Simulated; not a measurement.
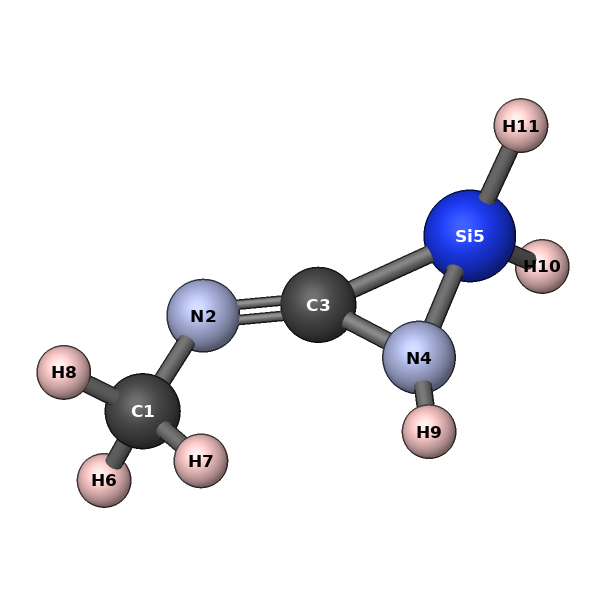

The questions are on Mulliken charges. Computed geometry: PBE-D4/def2-SVP optimisation. No frequency run is at hand to confirm it as a minimum. Properties computed with RKS PBE-D4/def2-SVP.

Q: Which atom carries the highest charge (most positive or least negative)?

A: Si5 (0.37 e).

Q: And the lowest?

A: N4 (−0.29 e).

Give the Mulliken charges atom by atom.

```csv
atom,value (e)
C1,0.05
N2,−0.16
C3,−0.03
N4,−0.29
Si5,0.37
H6,0.04
H7,−0.01
H8,0.04
H9,0.11
H10,−0.06
H11,−0.06
```

Mulliken values depend strongly on the basis set and can even reverse the polarity of a bond.

The run behind this (11 atoms in its input) needed 13 s of wall time on 4 threads of Arm Neoverse V2. The host was shared, and the program was a development build.
